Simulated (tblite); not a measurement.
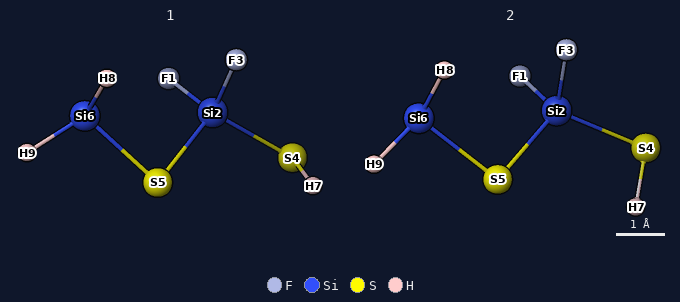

Two geometries of Si2H3S2F2 (multiplicity 2), drawn at one scale. One is the start of a relaxation, the other its converged end. The picture is a ball-and-stick view, seen at a tilt.

Level of theory: GFN2-xTB geometry optimisation, gas phase in tblite. 

Which geometry has the lower energy?

Answer. Structure 2 is the relaxed one. After 78 geometry steps the energy has fallen by 0.191 eV. The atom that moves furthest after the best rigid fit is H7 (0.68 Å). By element the largest moves are H 0.68 Å, S 0.47 Å, F 0.30 Å, Si 0.16 Å. Some distances before and after: S5–Si6 2.126 → 2.175 Å, Si6–H8 1.486 → 1.454 Å, F1–Si2 1.615 → 1.598 Å, Si2–S4 2.123 → 2.117 Å. Among the angles between lasting bonds that change: F1–Si2–F3 109.0° → 98.4°, H8–Si6–H9 107.7° → 117.2°, Si2–S5–Si6 92.9° → 99.7°. Among other motions, groups turn about Si2–S4 by about 55°.

The GFN2-xTB geometry optimisation behind this (9 atoms in its input) took 0.56 s (wall time) on one thread of Arm Neoverse V1, with a peak memory of 0.18 GiB. The host was shared with other jobs.
